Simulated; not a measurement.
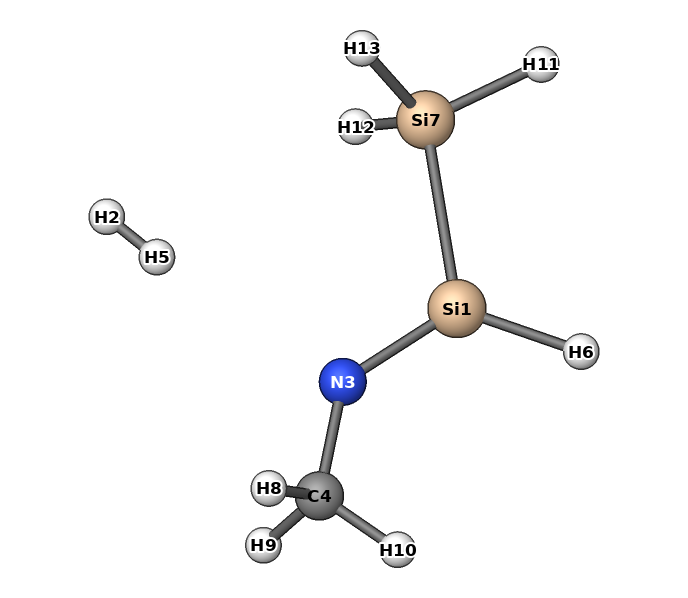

The questions are on Mulliken charges. The computed geometry is a stationary point of PBE0-D4/def2-TZVP, a saddle point of order 1. Method: RKS PBE0-D4/def2-TZVP.

List the Mulliken charges.

| atom | value (e) |
| --- | --- |
| Si1 | 0.26 |
| H2 | −0.03 |
| N3 | −0.36 |
| C4 | −0.27 |
| H5 | 0.01 |
| H6 | −0.02 |
| Si7 | 0.01 |
| H8 | 0.13 |
| H9 | 0.13 |
| H10 | 0.10 |
| H11 | 0.00 |
| H12 | 0.01 |
| H13 | 0.01 |

Mulliken values depend strongly on the basis set and can even reverse the polarity of a bond.

The PBE0-D4/def2-TZVP vibrational analysis behind this (13 atoms in its input) needed 4.9 min of wall time on 4 threads of Intel Xeon at 2.5 GHz. The host was shared with other jobs. The program was a development build.
